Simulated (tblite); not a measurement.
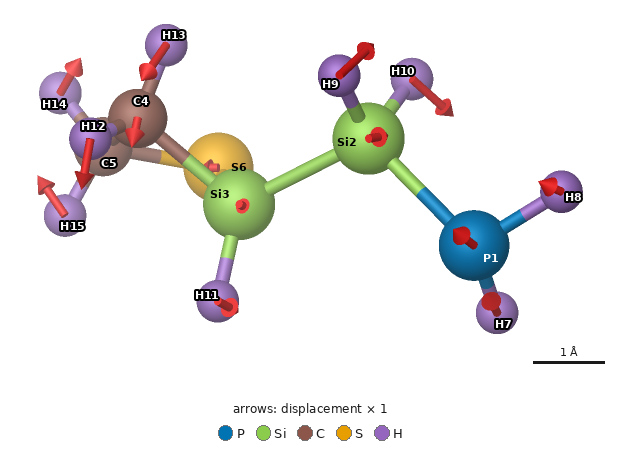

This is a relaxation of C₂H₉PSSi₂. The starting structure is drawn; red arrows show the displacements, at their true length. The two geometries are superimposed by the best rigid fit.

A ball-and-stick model, seen at a tilt.

Level of theory: tblite, GFN2-xTB geometry optimisation, gas phase. 

Q: Describe the change and its energy.

A: After 149 geometry steps the energy has fallen by 97.2 kJ/mol. H9 moves most after the best rigid fit: 1.07 Å. Largest moves by element: H 1.07 Å, P 0.60 Å, Si 0.49 Å, C 0.47 Å, S 0.29 Å. Among the contacts that change: Si2–Si3 2.206 → 2.317 Å, P1–H8 1.467 → 1.378 Å, P1–H7 1.459 → 1.381 Å, Si3–C4 1.873 → 1.915 Å. Among the angles between lasting bonds that change: Si2–P1–H7 111.4° → 95.2°, H7–P1–H8 105.7° → 92.5°, Si2–P1–H8 105.3° → 95.2°. Among other motions, torsion angles change about Si2–Si3 by about 40°, C4–C5 by about 30°, C5–S6 by about 25°. The run took 4.9 s on 1 thread of Intel(R) Xeon(R) Processor @ 2.50GHz, on a shared host.
